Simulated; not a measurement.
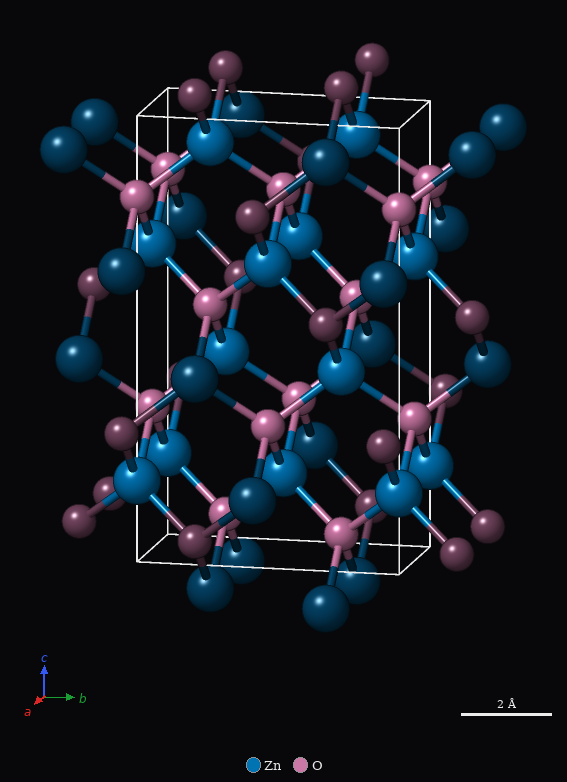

Fig. 1: The structure (ball-and-stick view of the cell 4 times as large as that of the calculation, set on its symmetry axes, seen slightly off an axis; neighbours outside the cell are drawn fainter).

# ZnO: single-point calculation

- system: ZnO (Fdd2, 4 atoms in the cell)
- method: DFT, PBE, plane waves, PAW, no spin polarisation

The structure was made by a generator, so it may or may not be a known phase.

Log
```
Engine: dft, aarch64-unknown-linux-gnu
Pseudopotentials: kind: paw
Pseudopotential: Zn, paw, valence charge 12, recommended cutoff 420 eV (normal), Zn.paw
Pseudopotential: O, paw, valence charge 6, recommended cutoff 420 eV (normal), O.paw
Functional definition: PBE
  parameter kappa = 0.804
  parameter beta = 0.06672455060314922
  exchange = pbe_x(kappa = kappa, mu = beta*pi^2/3)
  correlation = pbe_c(beta = beta)
Crystal: 4 atoms, lattice volume = 46.184 Å³
Basis set: ecut = 420 eV, 883 PW (Γ), exchange–correlation on 80×72×48 points (8 copies of the dense FFT grid, shifted against one another)
Bands: 22, of which v1, the nominal top of the filled ones, is band 18 counted from 1 (17 counted from 0)
Symmetry: 4 space group operations
Space group: Fdd2 (ITA 43), of the structure as read, at distance tolerance 3.6e-5 Å
k-points: 428 of 2744 (time reversal used)
Non-local potential: Zn, projectors of the file, l = 0: 2, l = 1: 2, l = 2: 3, l = 3: 1
Non-local potential: O, projectors of the file, l = 0: 2, l = 1: 2, l = 2: 1
PAW form: soft (Blöchl's): semilocal exchange-correlation on the pseudo side does not see the compensation charge
PAW one-centre angular grid: Zn, 590 points (default); XC on 64 Gauss nodes
PAW one-centre angular grid: O, 110 points (default); XC on 64 Gauss nodes
Initial density: superposition of atomic densities (chi_scale 0, normalization cell)
Initial wavefunctions: pseudopotential atomic-orbital guess
Functional: x = pbe(κ = 0.804, μ = 0.2195149727645171), c = pbe(β = 0.06672455060314922)
SCF iter   1: F=—  HF=-7776.324968 eV  |F-HF|=—  |Δ(HF+E_count)|=         —  Δρ=1.49e-1  dr2=1.16e1  ethr=3.10e-3  ⟨swp⟩=5.0  Hψ=39006  notcnv=0
preconditioner: auto → Resta (q_TF=auto, 2.617 Å⁻¹)  ε∞=8.3  [insulator: Δε(μ)=1.236 eV  Ē_g=12.128 eV  n_scr=18 (ndim 8)  ℏωp=32.8 eV  f_vac=0.000  ε∞_Penn≈8.3]
SCF iter   2: F=—  HF=-7773.284730 eV  |F-HF|=—  |Δ(HF+E_count)|=    3.04e0  Δρ=5.32e-2  dr2=6.02e-1  ethr=3.10e-3  ⟨swp⟩=3.1  Hψ=23410  notcnv=0
SCF iter   3: F=—  HF=-7773.157793 eV  |F-HF|=—  |Δ(HF+E_count)|=   1.27e-1  Δρ=2.71e-2  dr2=2.48e-1  ethr=1.67e-3  ⟨swp⟩=3.0  Hψ=21231  notcnv=0
SCF iter   4: F=—  HF=-7773.132742 eV  |F-HF|=—  |Δ(HF+E_count)|=   2.51e-2  Δρ=1.50e-2  dr2=4.83e-2  ethr=6.90e-4  ⟨swp⟩=2.0  Hψ=17976  notcnv=0
SCF iter   5: F=—  HF=-7773.106101 eV  |F-HF|=—  |Δ(HF+E_count)|=   2.66e-2  Δρ=2.64e-3  dr2=1.55e-3  ethr=1.34e-4  ⟨swp⟩=2.0  Hψ=21400  notcnv=0
SCF iter   6: F=—  HF=-7773.107390 eV  |F-HF|=—  |Δ(HF+E_count)|=   1.29e-3  Δρ=3.87e-4  dr2=5.17e-5  ethr=4.31e-6  ⟨swp⟩=2.0  Hψ=18367  notcnv=0
SCF iter   7: F=—  HF=-7773.107433 eV  |F-HF|=—  |Δ(HF+E_count)|=   4.29e-5  Δρ=1.57e-4  dr2=8.23e-6  ethr=1.44e-7  ⟨swp⟩=2.8  Hψ=18377  notcnv=0
SCF iter   8: F=—  HF=-7773.107441 eV  |F-HF|=—  |Δ(HF+E_count)|=   7.71e-6  Δρ=2.24e-5  dr2=2.15e-7  ethr=2.29e-8  ⟨swp⟩=2.6  Hψ=18333  notcnv=0
SCF iter   9: F=-7773.107441 eV  HF=-7773.107441 eV  |F-HF|=1.38e-8  |Δ(HF+E_count)|=   3.16e-7  Δρ=9.67e-6  dr2=4.48e-8  ethr=2.78e-10  ⟨swp⟩=4.0  Hψ=34094  notcnv=0
SCF 1 converged in 9 iterations: F = -7773.107441 eV  dr2 = 4.48e-8
  greatest PAW one-centre occupation: 0.988 electrons in one spin orbital (limit 2), on the Zn atom at site 0 (counted from 0), in its partial waves of l = 2
```

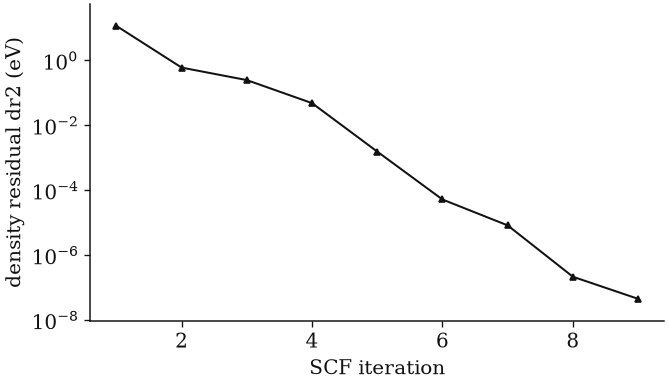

Fig. 2: Convergence of the self-consistent field: density residual dr2 against the SCF iteration. The residual falls at every step.

```
SCF converged after 9 iterations
Free energy (F): -7773.107441 eV
Harris-Foulkes:  -7773.107441 eV  (|F-HF|=1.38e-8)
Internal energy: -7773.107441 eV  (E = F + TS)
E sigma→0 (E₀):  -7773.107441 eV
Fermi energy:    7.563578 eV
--- Per-component energies (eV) ---
  E_band       = 78.010230
  E_kinetic    = 608.589449
  E_local      = -3810.764054  (includes V_loc(G=0)·N_el)
  E_nonlocal   = 1335.058292
  E_hartree    = 1557.069757
  E_xc         = -418.841969
  E_vxc        = -288.396957  (∫ρ·V_xc dr)
  E_paw        = -3980.861584  (= ΣΔE_a)
  E_vpaw       = -880.611439  (= ΣTr[D̂ρ^β])
  E_aug_tail   = 0.003906  (compensation charges beyond the density's cutoff)
  E_ewald      = -3063.361237
  E_smearing   = -0.000000  (= −TS)
  E_closure    = 0.000000  (closes the sum)
  Σ components = -7773.107441   (vs F -7773.107441, Δ=0.00e0)
--- Forces (eV/Å), atoms counted from 1 ---
  atom   1  Zn    -0.00000000     0.00000000    -0.00824796
  atom   2  Zn     0.00000000     0.00000000    -0.00824796
  atom   3  O     -0.00000000     0.00000000     0.00826158
  atom   4  O      0.00000000    -0.00000000     0.00826158
  max |Σ_I F_I| component: 2.72e-5 eV/Å
--- Stress (GPa, compression-positive) ---
       -3.767704       0.000000      -0.000000
        0.000000      -3.742627       0.000000
       -0.000000       0.000000      -3.814974
  P = ⅓ Tr σ = -3.7751 GPa (-37.751 kbar)
--- Band table (eV; the first three rows and the last of 428) ---
  k-point 0: bands = ["-10.2297", "-9.2812", "1.0951", "1.8103", "2.1501", "2.4429", "2.6810", "2.6923", "2.7274", "2.7766", "2.8272", "2.8455", "4.0047", "5.6875", "6.7297", "7.1050", "7.1584", "7.5636", "7.9960", "12.9657", "15.6231", "20.0581"]
  k-point 1: bands = ["-10.1914", "-9.2719", "1.1560", "1.8144", "2.1543", "2.3955", "2.6385", "2.6786", "2.7466", "2.7850", "2.8431", "2.8745", "4.0090", "5.6136", "6.5447", "6.8155", "7.1070", "7.4281", "8.5763", "13.1830", "15.5667", "19.3472"]
  k-point 2: bands = ["-10.0820", "-9.2457", "1.3222", "1.8218", "2.1530", "2.2904", "2.5668", "2.6338", "2.7678", "2.8189", "2.8617", "2.9598", "4.0244", "5.3320", "6.0864", "6.5419", "7.0417", "7.2329", "9.4811", "13.6963", "15.4281", "18.1387"]
  k-point 427: bands = ["-9.7843", "-9.7843", "1.7298", "1.7298", "2.1143", "2.1143", "2.6550", "2.6550", "2.6940", "2.6940", "2.8269", "2.8269", "4.9160", "4.9160", "6.4269", "6.4269", "7.1524", "7.1524", "10.9041", "10.9041", "18.3247", "18.3247"]
```

This output came from the following input.

The input
```yaml
crystal:
  lattice:
    - [0.0, 2.9979239961, 5.0836712058]
    - [1.5151660187, 0.0, 5.0836712058]
    - [1.5151660187, 2.9979239961, 0.0]
  atoms:
    - { symbol: Zn, position: [0.8180693441, 0.8180693441, 0.1819306559] }
    - { symbol: Zn, position: [0.0680693441, 0.0680693441, 0.4319306559] }
    - { symbol: O, position: [0.1819306559, 0.1819306559, 0.8180693441] }
    - { symbol: O, position: [0.4319306559, 0.4319306559, 0.0680693441] }
basis:
  ecutwfc: 420
kpoints:
  mp_grid: { grid: [14, 14, 14] }
hamiltonian:
  xc: pbe
scf:
  occupations: { method: tetrahedron_uncorrected }
  initial_density: { chi_scale: 0.0 }
output:
  forces: true
  eigenvalues: true
  stress: true
```

Launch command:
```bash
dft run input.yaml --threads 1 --pin off --max-ram 2560MiB --backend cpu --events-out ev --progress --plain --runs-dir out
```

Summary

- outcome: converged
- space group (tolerance 0.01 Å): Fdd2 (43)
- electrons treated: 36
- free energy: −7773.1074 eV
- Fermi energy: 7.564 eV
- gap on the k-point mesh: 0.43 eV
- pressure: −3.78 GPa
- largest force (length of the vector): 0.008 eV/Å
- hardware: 1 thread of Arm Neoverse V1, 24 GiB of memory available, shared host
- wall time: 60 s
- peak memory: 0.65 GiB

Settings chosen away from the usual ones: scf.occupations.width removed; scf.occupations.method set to tetrahedron_uncorrected (from gaussian); scf.initial_density.chi_scale set to 0.0.
